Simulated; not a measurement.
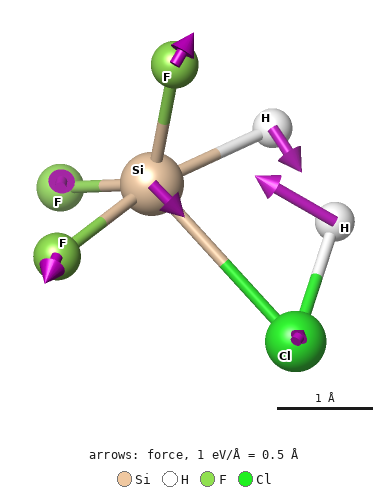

Starting geometry of SiH2ClF3 with the computed forces as purple arrows. A ball-and-stick model, seen at a tilt.

The reaction that was planned forms Si1–Cl7, H2–H6 and breaks Si1–H2, H6–Cl7 (atoms numbered from 1 in input order).

Method: RKS PBE0-D4/def2-SVP. Settings: held fixed: the distance between atoms 1 (Si) and 7 (Cl), the distance between atoms 2 (H) and 6 (H), the distance between atoms 1 (Si) and 2 (H), the distance between atoms 6 (H) and 7 (Cl), counting from 1; force threshold 0.04 eV/Å; at most 150 steps.

### Is this structure relaxed? If not, where do the atoms go?

It isn't relaxed: the largest force vector, on an H atom, is 1.99 eV/Å. The final displacements follow the starting forces only in part (cosine between the two patterns 0.51). The atom that moves furthest after the best rigid fit is an H atom (0.21 Å). By element the largest moves are H 0.21 Å, F 0.11 Å, Cl 0.07 Å, Si 0.06 Å. Near-neighbour distances that change, for instance: F–Si 1.592 → 1.606 Å. Among the angles between lasting bonds that change: Si–Cl–H 64.5° → 55.3°, H–Si–Cl 77.8° → 83.9°, H–Si–F 88.8° → 82.7°. Over 5 geometry steps the energy falls by 4.92 kcal/mol. The largest force component left free by the constraints goes from 0.75 to 0.00099 eV/Å.

The PBE0-D4/def2-SVP run behind this (7 atoms in its input) took 16 s on 4 threads of Intel Xeon at 2.5 GHz. The command was `dft run in.yaml --threads 4 --pin off --events-out ev --progress --plain --max-ram 9574MiB`. The host was shared with other jobs. The program was a development build.
